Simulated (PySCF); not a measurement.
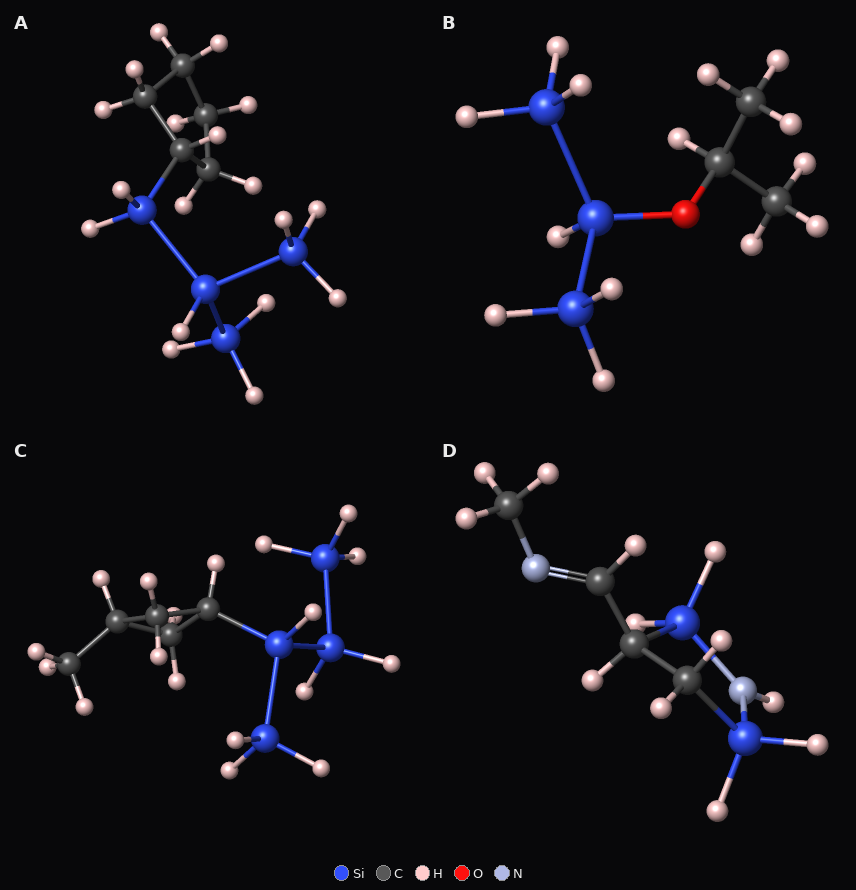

(Drawn from a calculation with PySCF.)

Which panel belongs to which SMILES?
(1) [SiH3][SiH]([SiH3])[SiH2]C1CCCC1
(2) C/N=C/[C@@H]1C[SiH2]N[SiH2]1
(3) CC(C)O[SiH]([SiH3])[SiH3]
(4) C[C@H]1C[C@@H]([Si@@H]([SiH3])[SiH2][SiH3])C1

Answer. A is (1), B is (3), C is (4), D is (2).

Cost: 4 timed runs behind this (inputs of 20 to 27 atoms) took 3.9 to 28 min of wall time each, on one thread of Arm Neoverse N1. The hosts were shared, so the times are rough.
